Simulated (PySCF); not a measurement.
# One shape, several levels: C2H5N (N-methylmethanimine)

Wanted: a comparison of 5 runs (HF/STO-3G, HF/3-21G, B3LYP/6-31G*, PBE0/def2-SVP, B2PLYP/cc-pVTZ) of C2H5N (N-methylmethanimine). The job is set up through a Python script.

Program for the calculation: PySCF 2.14.0.

### 1 The molecule

C2H5N: 8 atoms, total charge 0, spin state singlet. SMILES: `C=NC`. The coordinates come from a PBE0-D4/def2-TZVP relaxation.

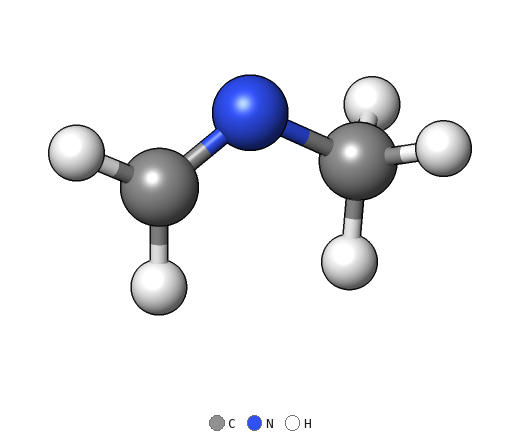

The structure, seen from a chosen angle (carbon grey, nitrogen blue, hydrogen white).

### 2 Energy and forces at HF/STO-3G (run 1)

input.py reads:

```python
from pyscf import gto

system = gto.M(
    atom=[
    ('C', (-0.710300, 0.748600, -0.789300)),
    ('N', (0.446000, 0.313400, -0.558400)),
    ('C', (0.623700, -0.564000, 0.568100)),
    ('H', (-1.585200, 0.492200, -0.173900)),
    ('H', (-0.872600, 1.413800, -1.636900)),
    ('H', (-0.302900, -0.759200, 1.127700)),
    ('H', (1.036200, -1.514100, 0.218000)),
    ('H', (1.365100, -0.130600, 1.244700)),
],
    max_memory=1860,
    verbose=4,
    basis='sto-3g',
    spin=0,
)

myscf = system.RHF()
myscf.conv_tol = 1e-10
myscf.kernel()
if not myscf.converged:
    myscf = myscf.newton().run(myscf.mo_coeff, myscf.mo_occ)

e_tot = myscf.e_tot
print('E(%s) = %.9f' % ('HF', e_tot))
grad = myscf.nuc_grad_method().kernel()
dip = myscf.dip_moment()
pop, q = myscf.mulliken_pop()
```

Run with:

```console
$ OMP_NUM_THREADS=1 python input.py
```

Standard output:

```text
PySCF version 2.14.0

[... 60 lines left out ...]
converged SCF energy = -131.404788065166
[... 12 lines left out ...]
Dipole moment(X, Y, Z, Debye): -1.10585, -0.44852,  0.94152
[... 29 lines left out ...]
charge of    7H =      0.07953
```

It took 2.5 s on 1 thread of Intel Xeon at 2.50GHz (Skylake/Cascade Lake), shared host; peak memory 0.12 GiB.

### 3 Energy and forces at HF/3-21G (run 2)

job.py reads:

```python
# C=NC
import pyscf.grad
from pyscf import gto

system = gto.M(
    atom='''
C       -0.710300       0.748600      -0.789300
N        0.446000       0.313400      -0.558400
C        0.623700      -0.564000       0.568100
H       -1.585200       0.492200      -0.173900
H       -0.872600       1.413800      -1.636900
H       -0.302900      -0.759200       1.127700
H        1.036200      -1.514100       0.218000
H        1.365100      -0.130600       1.244700
''',
    basis='3-21g',
    verbose=4,
    max_memory=1860,
    charge=0,
)

mf = system.RHF()
mf.conv_tol = 1e-10
mf.kernel()
if not mf.converged:
    mf = mf.newton().run(mf.mo_coeff, mf.mo_occ)

e_tot = mf.e_tot
print('E(%s) = %.9f' % ('HF', e_tot))
grad = mf.Gradients().kernel()
mf.analyze()
```

Run with:

```console
$ OMP_NUM_THREADS=1 python job.py
```

Standard output:

```text
PySCF version 2.14.0

[... 78 lines left out ...]
Total Energy =                        -132.310655356359860
[... 7 lines left out ...]
MO #1   energy= -15.4914352123816  occ= 2
[... 5 lines left out ...]
MO #7   energy= -0.658350535357097 occ= 2
[... 5 lines left out ...]
MO #13  energy= 0.177696126633141  occ= 0
[... 5 lines left out ...]
MO #19  energy= 0.423954254747145  occ= 0
[... 5 lines left out ...]
MO #25  energy= 1.0743872927725    occ= 0
[... 5 lines left out ...]
MO #31  energy= 1.38407390528193   occ= 0
[... 5 lines left out ...]
MO #37  energy= 2.8776701118181    occ= 0
[... 48 lines left out ...]
Dipole moment(X, Y, Z, Debye): -1.40761, -0.48661,  1.08440
```

It took 3.9 s on 1 thread of Intel Xeon at 2.50GHz (Skylake/Cascade Lake), shared host; peak memory 0.12 GiB.

Runs 3 to 4 aren't shown in full; the table further down has their settings and results.

### 4 A single-point energy at B2PLYP/cc-pVTZ (run 5)

job.py reads:

```python
from pyscf import gto, dft, mp

mol = gto.Mole()
mol.atom = [
    ('C', (-0.710300, 0.748600, -0.789300)),
    ('N', (0.446000, 0.313400, -0.558400)),
    ('C', (0.623700, -0.564000, 0.568100)),
    ('H', (-1.585200, 0.492200, -0.173900)),
    ('H', (-0.872600, 1.413800, -1.636900)),
    ('H', (-0.302900, -0.759200, 1.127700)),
    ('H', (1.036200, -1.514100, 0.218000)),
    ('H', (1.365100, -0.130600, 1.244700)),
]
mol.verbose = 4
mol.max_memory = 1860
mol.basis = 'cc-pvtz'
mol.build()

myscf = dft.RKS(mol)
myscf.xc = '0.53*HF + 0.47*B88, 0.73*LYP'
myscf.grids.level = 5
myscf.conv_tol = 1e-10
myscf.kernel()
if not myscf.converged:
    myscf = myscf.newton().run(myscf.mo_coeff, myscf.mo_occ)

pt = mp.MP2(myscf, frozen=3).run()
energy = myscf.e_tot + 0.27 * pt.e_corr
print('PT2 part  %.8f' % (0.27 * pt.e_corr))
print(f'total energy: {energy:.8f} hartree')
dip = myscf.dip_moment()
pop, q = myscf.mulliken_pop()
```

Run with:

```console
$ OMP_NUM_THREADS=1 python job.py
```

Standard output:

```text
PySCF version 2.14.0

[... 78 lines left out ...]
converged SCF energy = -133.690576052489
[... 9 lines left out ...]
total energy: -133.86909412 hartree
Dipole moment(X, Y, Z, Debye): -1.26941, -0.30985,  0.80447
[... 169 lines left out ...]
charge of    7H =      0.09882
```

Wall time 88 s (1 thread of Intel Xeon at 2.50GHz (Skylake/Cascade Lake), shared host); peak memory 1.2 GiB.

### 5 Overview of the runs

```csv
run,level,integration grid,task,energy (Eh),dipole moment (D),HOMO energy (eV),LUMO energy (eV),wall time
1,HF/STO-3G,–,gradient,-131.404788,1.52,-9.15,8.25,2.5 s
2,HF/3-21G,–,gradient,-132.310655,1.84,-10.72,4.84,3.9 s
3,B3LYP/6-31G* (spherical functions),5,gradient,-133.939084,1.40,-6.81,0.02,28 s
4,PBE0/def2-SVP,5,gradient,-133.675543,1.44,-7.15,0.02,40 s
5,B2PLYP/cc-pVTZ,5,energy,-133.869094,1.53,-8.74,1.43,88 s
```

### 6 What came out

| quantity | value |
| --- | --- |
| run 5: total energy | -133.86909 Eh |
| run 5: dipole moment (SCF part) | 1.53 D |
| run 5: HOMO energy (SCF part's orbitals) | -8.74 eV |
| run 5: LUMO energy (SCF part's orbitals) | 1.43 eV |
| run 5: HOMO–LUMO gap (SCF part's orbitals) | 10.17 eV |

The dipole moment (its size) runs from 1.40 D (B3LYP/6-31G*) to 1.84 D (HF/3-21G). The two ends differ in method and basis. The HOMO–LUMO gap runs from 6.83 eV (B3LYP/6-31G*) to 17.40 eV (HF/STO-3G). Totals of different functionals can't be ranked against each other. In run 1 the basis is minimal, so the values are rough. All runs together took 2.7 min, the longest 88 s.
